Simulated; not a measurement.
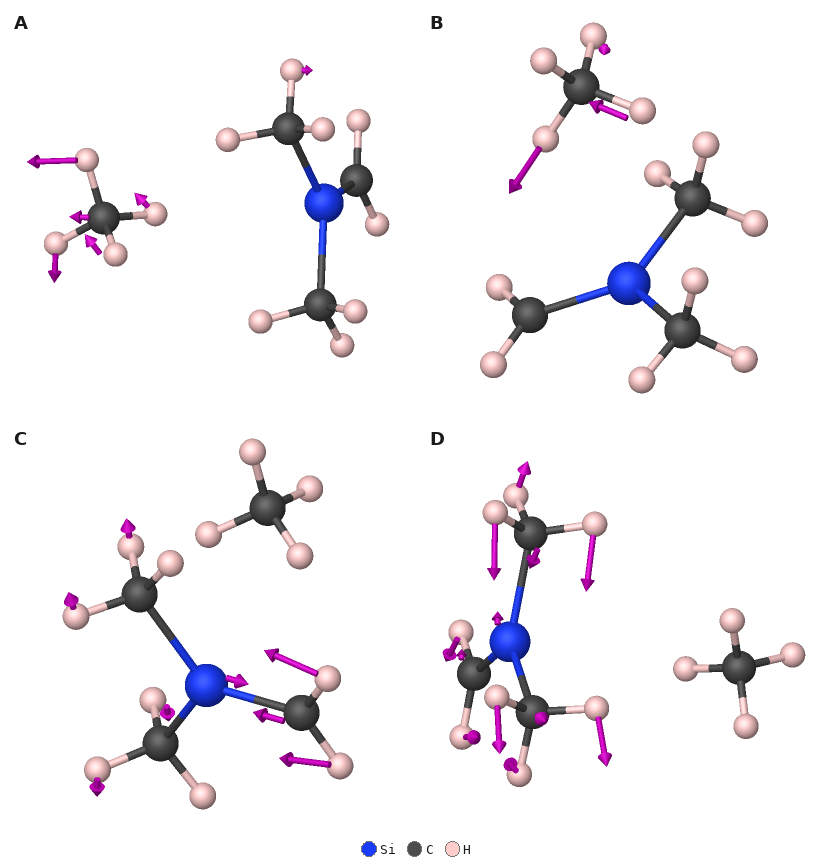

4 normal modes of one molecule or complex, as arrows. Harmonic vibrations computed with RKS PBE0-D4/def2-TZVP at a stationary point of the same level.

Question: Match the panels to the wavenumbers 67 cm⁻¹, 721 cm⁻¹, 1037 cm⁻¹, 3156 cm⁻¹.

Answer: A: 67 cm⁻¹
B: 3156 cm⁻¹, out-of-phase stretching of 2 C–H bonds
C: 1037 cm⁻¹
D: 721 cm⁻¹

The PBE0-D4/def2-TZVP vibrational analysis behind this (17 atoms in its input) needed 96 s of wall time on 8 threads of Intel Xeon 6975P-C. The host was shared, so the time is rough. The program was a development build.
